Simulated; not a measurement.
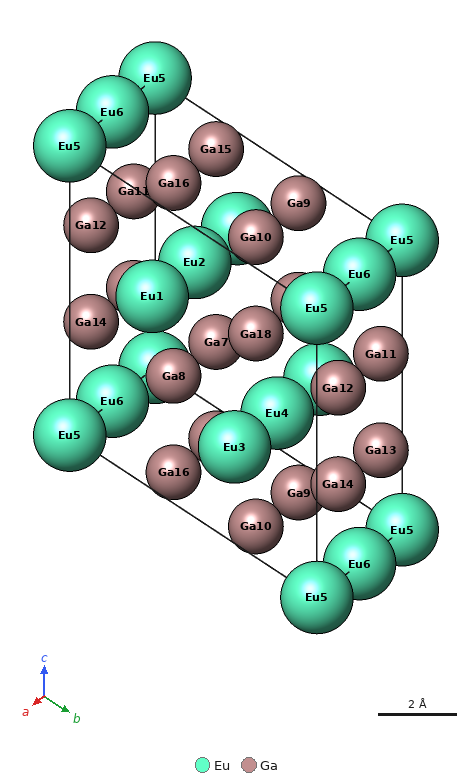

Figure 1. The input geometry (spheres-only view of the cell of the calculation, seen slightly off an axis; atoms are numbered from 1 in the order of the input). An atom can appear more than once, as a periodic image.

# EuGa$_{2}$: single-point calculation (part 1 of 2)

EuGa$_{2}$ (P6/mmm, 18 atoms in the cell), computed with DFT, PBEsol, dispersion d3bj, plane waves, PAW, spin-polarised.

The structure was built on a prototype by a generator; it need not be a known phase. Figures and captions count atoms from 1; the log counts them from 0 in places.

What the program printed:
```
Engine: dft, aarch64-unknown-linux-gnu
Pseudopotentials: kind: paw
Pseudopotential: Eu, paw, valence charge 17, recommended cutoff 420 eV (normal), Eu.paw
Pseudopotential: Ga, paw, valence charge 13, recommended cutoff 420 eV (normal), Ga.paw
Functional definition: PBEsol
  exchange = pbesol_x
  correlation = pbesol_c
Crystal: 18 atoms, lattice volume = 386.187 Å³
Basis set: ecut = 420 eV, 7555 PW (Γ), exchange–correlation on 108×108×108 points (8 copies of the dense FFT grid, shifted against one another)
Bands: 182, of which v1, the nominal top of the filled ones, is band 129 counted from 1 (128 counted from 0)
Symmetry: 144 space group operations
Space group: P6/mmm (ITA 191), of the structure as read, at distance tolerance 7.3e-5 Å
Magnetic group: BNS 191.233 (UNI 1463), of the structure as read, at distance tolerance 7.3e-5 Å
k-points: 9 of 36
Non-local potential: Eu, projectors of the file, l = 0: 3, l = 1: 2, l = 2: 2, l = 3: 3
Non-local potential: Ga, projectors of the file, l = 0: 2, l = 1: 2, l = 2: 3, l = 3: 1
PAW form: soft (Blöchl's): semilocal exchange-correlation on the pseudo side does not see the compensation charge
PAW frozen core: Eu, regenerated for the run's functional, and the local potential with it (the file was generated under x = pbe(κ = 0.804, μ = 0.2195149727645171), c = pbe(β = 0.06672455060314922))
PAW frozen core: Ga, regenerated for the run's functional, and the local potential with it (the file was generated under x = pbe(κ = 0.804, μ = 0.2195149727645171), c = pbe(β = 0.06672455060314922))
PAW one-centre angular grid: Eu, 590 points (default); XC on 64 Gauss nodes
PAW one-centre angular grid: Ga, 590 points (default); XC on 64 Gauss nodes
Initial density: superposition of atomic densities (chi_scale 0.1, normalization cell)
Starting moments: Σ|m| = 44.4 μB on 6 of 18 sites
Initial wavefunctions: pseudopotential atomic-orbital guess
Functional: x = pbesol(κ = 0.804, μ = 0.12345679012345678), c = pbesol(β = 0.046)
SCF iter   1: F=—  HF=-96910.712125 eV  |F-HF|=—  |Δ(HF+E_count)|=         —  Δρ=2.36e-1 (↑2.36e-1 ↓1.84e-1)  dr2=1.51e1  dr2_m=1.55e2  M=46.356 μB ∫|m|=46.692 μB  β_m=1.00  ethr=3.10e-3  ⟨swp⟩=5.9  Hψ=12161  notcnv=0  defer=42
preconditioner: auto → Resta (q_TF=auto, 2.551 Å⁻¹)  ε∞=6.2  [insulator: Δε(μ)=0.087 eV  Ē_g=13.024 eV  σ=0.050 eV  W_gap=0.52  n_scr=108 (ndim 8)  ℏωp=29.6 eV  f_vac=0.000  D(μ)=4.18/eV (n_scr^D=20)  ε∞_Penn≈6.2]
spin=Collinear: Resta preconditioning applied to the charge; magnetization (m = ρ↑ − ρ↓) channel mixes plain (no charge-response kernel on spin).
SCF iter   2: F=—  HF=-96874.331231 eV  |F-HF|=—  |Δ(HF+E_count)|=    3.64e1  Δρ=2.04e-2 (↑2.03e-2 ↓2.04e-2)  dr2=4.58e0  dr2_m=1.92e-1  M=42.006 μB ∫|m|=42.446 μB  β_m=0.30  ethr=3.10e-3  ⟨swp⟩=3.4  Hψ=8133  notcnv=0  defer=436
preconditioner: auto → Kerker (q_TF=auto, 2.551 Å⁻¹)  [metal: Δε(μ)=0.014 eV  Ē_g=13.714 eV  σ=0.050 eV  W_gap=0.16  n_scr=108 (ndim 8)  ℏωp=29.6 eV  f_vac=0.000  D(μ)=35.29/eV (n_scr^D=404)]
spin=Collinear: Kerker preconditioning applied to the charge; magnetization (m = ρ↑ − ρ↓) channel mixes plain (no charge-response kernel on spin).
SCF iter   3: F=—  HF=-96898.997659 eV  |F-HF|=—  |Δ(HF+E_count)|=    2.47e1  Δρ=4.14e-2 (↑4.14e-2 ↓1.13e-2)  dr2=4.91e0  dr2_m=2.04e0  M=44.632 μB ∫|m|=44.997 μB  β_m=1.00  ethr=1.77e-3  ⟨swp⟩=2.7  Hψ=5632  notcnv=0  defer=436
SCF iter   4: F=—  HF=-96909.352412 eV  |F-HF|=—  |Δ(HF+E_count)|=    1.04e1  Δρ=7.09e-2 (↑7.09e-2 ↓6.72e-3)  dr2=1.81e1  dr2_m=4.75e0  M=39.441 μB ∫|m|=39.845 μB  β_m=0.30  ethr=1.77e-3  ⟨swp⟩=3.6  Hψ=8308  notcnv=0  defer=442
SCF iter   5: F=—  HF=-96915.616290 eV  |F-HF|=—  |Δ(HF+E_count)|=    6.26e0  Δρ=2.18e-2 (↑2.18e-2 ↓4.30e-3)  dr2=1.13e0  dr2_m=5.62e-1  M=43.248 μB ∫|m|=43.571 μB  β_m=1.00  ethr=1.77e-3  ⟨swp⟩=3.2  Hψ=6111  notcnv=0  defer=437
SCF iter   6: F=—  HF=-96918.889911 eV  |F-HF|=—  |Δ(HF+E_count)|=    3.27e0  Δρ=1.07e-2 (↑1.07e-2 ↓2.79e-3)  dr2=5.22e-1  dr2_m=6.97e-2  M=42.915 μB ∫|m|=43.216 μB  β_m=1.00  ethr=4.40e-4  ⟨swp⟩=2.9  Hψ=4945  notcnv=0  defer=437
SCF iter   7: F=—  HF=-96920.832922 eV  |F-HF|=—  |Δ(HF+E_count)|=    1.94e0  Δρ=1.26e-2 (↑1.26e-2 ↓1.78e-3)  dr2=4.74e-1  dr2_m=1.73e-1  M=41.894 μB ∫|m|=42.205 μB  β_m=0.30  ethr=2.02e-4  ⟨swp⟩=3.8  Hψ=6914  notcnv=0  defer=435
SCF iter   8: F=—  HF=-96921.555529 eV  |F-HF|=—  |Δ(HF+E_count)|=   7.23e-1  Δρ=2.08e-3 (↑2.08e-3 ↓9.84e-4)  dr2=1.39e-2  dr2_m=5.43e-3  M=42.507 μB ∫|m|=42.796 μB  β_m=1.00  ethr=1.84e-4  ⟨swp⟩=2.5  Hψ=5110  notcnv=0  defer=440
SCF iter   9: F=—  HF=-96921.935108 eV  |F-HF|=—  |Δ(HF+E_count)|=   3.80e-1  Δρ=1.03e-3 (↑1.03e-3 ↓4.93e-4)  dr2=1.06e-3  dr2_m=1.97e-3  M=42.447 μB ∫|m|=42.735 μB  β_m=0.30  ethr=5.38e-6  ⟨swp⟩=2.7  Hψ=5840  notcnv=0  defer=440
SCF iter  10: F=—  HF=-96922.122714 eV  |F-HF|=—  |Δ(HF+E_count)|=   1.88e-1  Δρ=7.35e-4 (↑7.35e-4 ↓5.79e-4)  dr2=4.21e-3  dr2_m=4.98e-4  M=42.511 μB ∫|m|=42.797 μB  β_m=1.00  ethr=4.10e-7  ⟨swp⟩=2.3  Hψ=5915  notcnv=0  defer=440
SCF iter  11: F=—  HF=-96922.223929 eV  |F-HF|=—  |Δ(HF+E_count)|=   1.01e-1  Δρ=7.19e-4 (↑7.19e-4 ↓2.73e-4)  dr2=7.69e-4  dr2_m=8.35e-4  M=42.470 μB ∫|m|=42.756 μB  β_m=0.30  ethr=4.10e-7  ⟨swp⟩=2.5  Hψ=5797  notcnv=0  defer=440
SCF iter  12: F=—  HF=-96922.266990 eV  |F-HF|=—  |Δ(HF+E_count)|=   4.31e-2  Δρ=5.43e-4 (↑5.43e-4 ↓2.99e-4)  dr2=1.97e-3  dr2_m=1.76e-4  M=42.516 μB ∫|m|=42.801 μB  β_m=1.00  ethr=2.98e-7  ⟨swp⟩=2.0  Hψ=5197  notcnv=0  defer=440
SCF iter  13: F=—  HF=-96922.290884 eV  |F-HF|=—  |Δ(HF+E_count)|=   2.39e-2  Δρ=4.84e-4 (↑4.84e-4 ↓1.56e-4)  dr2=5.26e-4  dr2_m=3.43e-4  M=42.481 μB ∫|m|=42.767 μB  β_m=0.30  ethr=2.98e-7  ⟨swp⟩=2.2  Hψ=5610  notcnv=0  defer=440
SCF iter  14: F=—  HF=-96922.300684 eV  |F-HF|=—  |Δ(HF+E_count)|=   9.80e-3  Δρ=3.86e-4 (↑3.86e-4 ↓1.04e-4)  dr2=3.50e-4  dr2_m=1.96e-4  M=42.485 μB ∫|m|=42.771 μB  β_m=0.30  ethr=2.04e-7  ⟨swp⟩=2.0  Hψ=3984  notcnv=0  defer=440
SCF iter  15: F=—  HF=-96922.305645 eV  |F-HF|=—  |Δ(HF+E_count)|=   4.96e-3  Δρ=1.74e-4 (↑1.74e-4 ↓9.30e-5)  dr2=1.56e-4  dr2_m=3.14e-5  M=42.506 μB ∫|m|=42.792 μB  β_m=0.30  ethr=1.36e-7  ⟨swp⟩=2.0  Hψ=4487  notcnv=0  defer=440
Mixer restart at iter 15: flushing history
spin-set hold released at iteration 15 (settled: charge residual and site-moment steps within their bounds): the magnetisation degrees of freedom join the quasi-Newton model from the next iteration; the mixer history was flushed
SCF iter  16: F=—  HF=-96922.308178 eV  |F-HF|=—  |Δ(HF+E_count)|=   2.53e-3  Δρ=3.17e-4 (↑3.17e-4 ↓8.48e-5)  dr2=2.16e-4  dr2_m=1.35e-4  M=42.491 μB ∫|m|=42.776 μB  β_m=0.46  ethr=6.05e-8  ⟨swp⟩=2.1  Hψ=5037  notcnv=0  defer=440
SCF iter  17: F=—  HF=-96922.311286 eV  |F-HF|=—  |Δ(HF+E_count)|=   3.11e-3  Δρ=1.75e-3 (↑1.75e-3 ↓1.28e-4)  dr2=1.14e-2  dr2_m=2.58e-3  M=42.567 μB ∫|m|=42.852 μB  β_m=0.18  ethr=6.05e-8  ⟨swp⟩=2.6  Hψ=5844  notcnv=0  defer=440  recentre
SCF iter  18: F=—  HF=-96922.310247 eV  |F-HF|=—  |Δ(HF+E_count)|=   1.04e-3  Δρ=2.35e-4 (↑2.35e-4 ↓6.66e-5)  dr2=1.07e-4  dr2_m=7.76e-5  M=42.496 μB ∫|m|=42.781 μB  β_m=0.60  ethr=6.05e-8  ⟨swp⟩=2.6  Hψ=5837  notcnv=0  defer=440
SCF iter  19: F=—  HF=-96922.310763 eV  |F-HF|=—  |Δ(HF+E_count)|=   5.16e-4  Δρ=1.81e-4 (↑1.81e-4 ↓2.18e-5)  dr2=9.09e-5  dr2_m=3.54e-5  M=42.499 μB ∫|m|=42.784 μB  β_m=0.80  ethr=4.16e-8  ⟨swp⟩=2.0  Hψ=4772  notcnv=0  defer=440
SCF iter  20: F=—  HF=-96922.310782 eV  |F-HF|=—  |Δ(HF+E_count)|=   1.93e-5  Δρ=4.03e-6 (↑4.03e-6 ↓2.33e-6)  dr2=3.63e-8  dr2_m=3.20e-8  M=42.506 μB ∫|m|=42.792 μB  β_m=0.90  ethr=3.52e-8  ⟨swp⟩=1.3  Hψ=3121  notcnv=0  defer=440
SCF iter  21: F=—  HF=-96922.310783 eV  |F-HF|=—  |Δ(HF+E_count)|=   1.65e-7  Δρ=1.07e-5 (↑1.07e-5 ↓1.62e-6)  dr2=4.55e-7  dr2_m=1.01e-7  M=42.507 μB ∫|m|=42.793 μB  β_m=0.90  ethr=1.41e-11  ⟨swp⟩=2.9  Hψ=6262  notcnv=0  defer=440
SCF iter  22: F=-96922.310783 eV  HF=-96922.310783 eV  |F-HF|=1.68e-8  |Δ(HF+E_count)|=   1.40e-9  Δρ=2.63e-6 (↑2.63e-6 ↓3.66e-7)  dr2=2.00e-8  dr2_m=5.99e-9  M=42.507 μB ∫|m|=42.793 μB  ethr=1.41e-11  ⟨swp⟩=10.2  Hψ=16343  notcnv=0
SCF 1 converged in 22 iterations: F = -96922.310783 eV  dr2 = 2.00e-8
  greatest PAW one-centre occupation: 1.000 electrons in one spin orbital (limit 2), on the Eu atom at site 5 (counted from 0), in its partial waves of l = 0
```

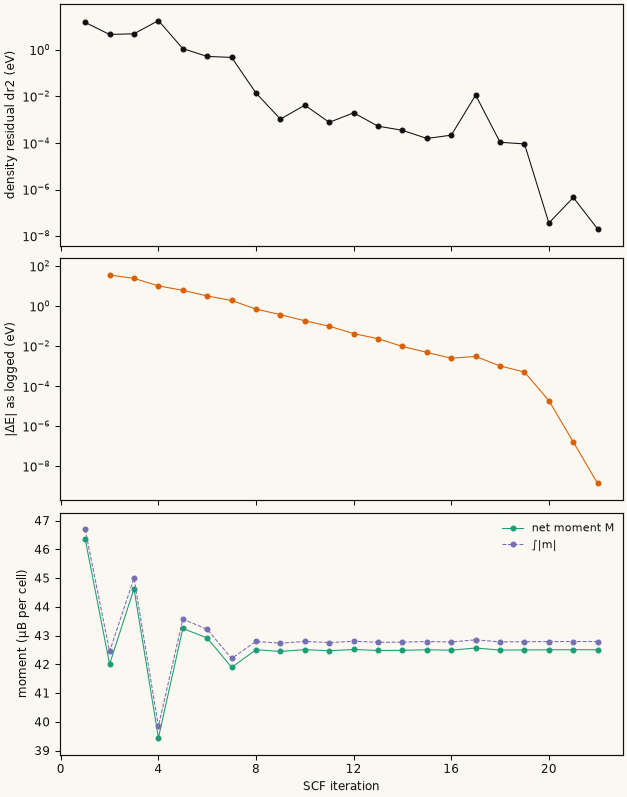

Figure 2. Convergence of the self-consistent field: density residual dr2, size of the energy change and magnetic moment against the SCF iteration. The residual falls unevenly and jumps up by a factor of two or more 5 times on the way down. The net moment goes from 46.4 to 42.5 μB per cell.

```
SCF converged after 22 iterations
Magnetization: 42.5070 μB (150.2535 up, 107.7465 down)
Absolute magnetization: 42.7853 μB (∫|ρ↑−ρ↓|, with the PAW one-centre terms)
Spin contamination: 0.1871 ħ² per cell (⟨S²⟩ above its minimum at these occupations)
Per-site moments (μB) at R_I (Å): [(6.727134984194171, 1.312964001220302), (6.727134984194171, 1.312964001220302), (6.727134984194172, 1.312964001220302), (6.727134984194171, 1.312964001220302), (6.727134984194171, 1.312964001220302), (6.727134984194171, 1.312964001220302), (0.004776828125781734, 1.052033127002794), (0.004776828125781657, 1.052033127002794), (0.004776828125781617, 1.052033127002794), (0.004776828125781466, 1.052033127002794), (0.00477682812578143, 1.052033127002794), (0.004776828125781341, 1.052033127002794), (0.004776828125780814, 1.052033127002794), (0.0047768281257809025, 1.052033127002794), (0.0047768281257811055, 1.052033127002794), (0.004776828125781086, 1.052033127002794), (0.0047768281257809355, 1.052033127002794), (0.004776828125780991, 1.052033127002794)]
Free energy (F): -96922.310783 eV
Harris-Foulkes:  -96922.310783 eV  (|F-HF|=1.68e-8)
Internal energy: -96922.290427 eV  (E = F + TS)
E sigma→0 (E₀):  -96922.300605 eV
Entropy (-TS):   -0.020356 eV (-1.131 meV/atom)
Fermi energy:    11.555794 eV
--- Per-component energies (eV) ---
  E_band       = -116.856949
  E_kinetic    = 3548.010432
  E_local      = -32237.694546  (includes V_loc(G=0)·N_el)
  E_nonlocal   = 7867.211626
  E_hartree    = 14415.938232
  E_xc         = -1908.119483
  E_vxc        = -1949.802008  (∫ρ·V_xc dr)
  E_paw        = -61051.358478  (= ΣΔE_a)
  E_vpaw       = -6176.477788  (= ΣTr[D̂ρ^β])
  E_aug_tail   = -0.001510  (compensation charges beyond the density's cutoff)
  E_ewald      = -27563.388735
  E_disp       = -6.764687  (pairwise vdW)
  E_core_change = 13.876721  (= ΣΔE_core)
  E_smearing   = -0.020356  (= −TS)
  E_closure    = 0.000000  (closes the sum)
  Σ components = -96922.310783   (vs F -96922.310783, Δ=0.00e0)
--- Forces (eV/Å), atoms counted from 1 ---
  atom   1  Eu     0.00000000     0.00000000     0.00000000
  atom   2  Eu     0.00000000    -0.00000000     0.00000000
  atom   3  Eu     0.00000000     0.00000000     0.00000000
  atom   4  Eu     0.00000000     0.00000000     0.00000000
  atom   5  Eu     0.00000000    -0.00000000     0.00000000
  atom   6  Eu     0.00000000     0.00000000    -0.00000000
  atom   7  Ga     0.00000000    -0.00000000     0.00000000
  atom   8  Ga     0.00000000    -0.00000000     0.00000000
  atom   9  Ga     0.00000000    -0.00000000    -0.00000000
  atom  10  Ga     0.00000000    -0.00000000     0.00000000
  atom  11  Ga     0.00000000    -0.00000000    -0.00000000
  atom  12  Ga     0.00000000    -0.00000000     0.00000000
  atom  13  Ga    -0.00000000     0.00000000    -0.00000000
  atom  14  Ga    -0.00000000     0.00000000     0.00000000
  atom  15  Ga    -0.00000000     0.00000000     0.00000000
  atom  16  Ga    -0.00000000     0.00000000    -0.00000000
  atom  17  Ga    -0.00000000     0.00000000    -0.00000000
  atom  18  Ga    -0.00000000     0.00000000     0.00000000
  max |Σ_I F_I| component: 6.55e-18 eV/Å
--- Stress (GPa, compression-positive) ---
       -2.830194      -0.000000       0.000000
       -0.000000      -2.830194      -0.000000
       -0.000000      -0.000000      -3.123647
  P = ⅓ Tr σ = -2.9280 GPa (-29.280 kbar)
--- Band table (eV; the first three rows and the last of 18) ---
```

Run time: the run behind this (18 atoms in its input) took 40 s of wall time on 8 threads of Arm Neoverse V1, with a peak memory of 3.2 GiB. Command: `dft run input.yaml --threads 8 --pin off --max-ram 14336MiB --backend cpu --events-out ev --progress --plain --runs-dir out`. The host was shared, so the time is rough. The program was a development build.
